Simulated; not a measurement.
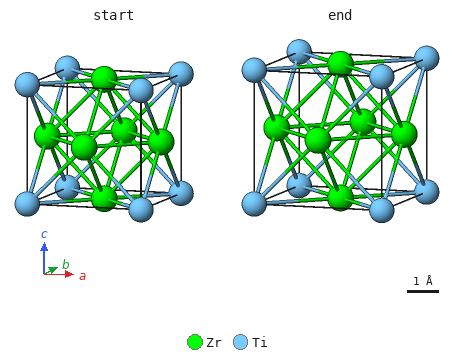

The structure of solid Zr₃Ti (built on the Cu3Au (L1_2)_221 type) (coarse preliminary run) before (left) and after (right) a relaxation, at one scale.

Style: ball-and-stick. Shown: the cell of the calculation, slightly off an axis.

Case: Cu3Au (L1_2) type (Pm-3m, No. 221).

Theory: DFT PBE, scalar-relativistic, plane waves, PAW.

Input
```yaml
crystal:
  lattice:
    - [3.9543180792, 0.0, 0.0]
    - [0.0, 3.9543180792, 0.0]
    - [0.0, 0.0, 3.9543180792]
  atoms:
    - { symbol: Zr, position: [0.0, 0.5, 0.5] }
    - { symbol: Zr, position: [0.5, 0.0, 0.5] }
    - { symbol: Zr, position: [0.5, 0.5, 0.0] }
    - { symbol: Ti, position: [0.0, 0.0, 0.0] }
basis:
  ecutwfc: 420
kpoints:
  mp_grid: { grid: [4, 4, 4] }
hamiltonian:
  xc: pbe
scf:
  occupations: { method: gaussian, width: 0.1 }
  lower_state_search: "off"
output:
  forces: true
  stress: true
  eigenvalues: true
relax:
  adjacent_minimum: "off"
  f_tol: 0.04
  max_steps: 70
  cell: { stress_tol: 0.4 }
```

Command:
```bash
dft run input.yaml --threads 1 --pin off --max-ram 2560MiB --backend cpu --events-out ev --progress --plain --runs-dir out
```

> What changed between the two?

The atoms keep their places relative to the cell (all moves are under 0.005 Å). The volume changes by +40.9 %, with a = b = c 3.954 → 4.433 Å (+12.1 %). Among the contacts that change: Zr1–Zr2 2.796 → 3.135 Å, Zr1–Ti4 2.796 → 3.135 Å. The space group stays Pm-3m (No. 221). The energy falls by 903 meV per atom in 5 accepted moves (7 points after the start). All forces vanish by symmetry, so only the cell relaxes. Pressure: 57.59 GPa at the start and 0.04 GPa at the end. The SCF was repeated twice at an unchanged geometry on a basis and grid sized afresh for the cell, which shifted the energy by 7.1 meV per atom at most. The run took 15 s on 1 thread of Intel(R) Xeon(R) Platinum 8488C (Sapphire Rapids), on a shared host, peak memory 0.41 GiB.

Limits of the set-up: the k-point mesh may be coarse for a cell with partly filled bands.
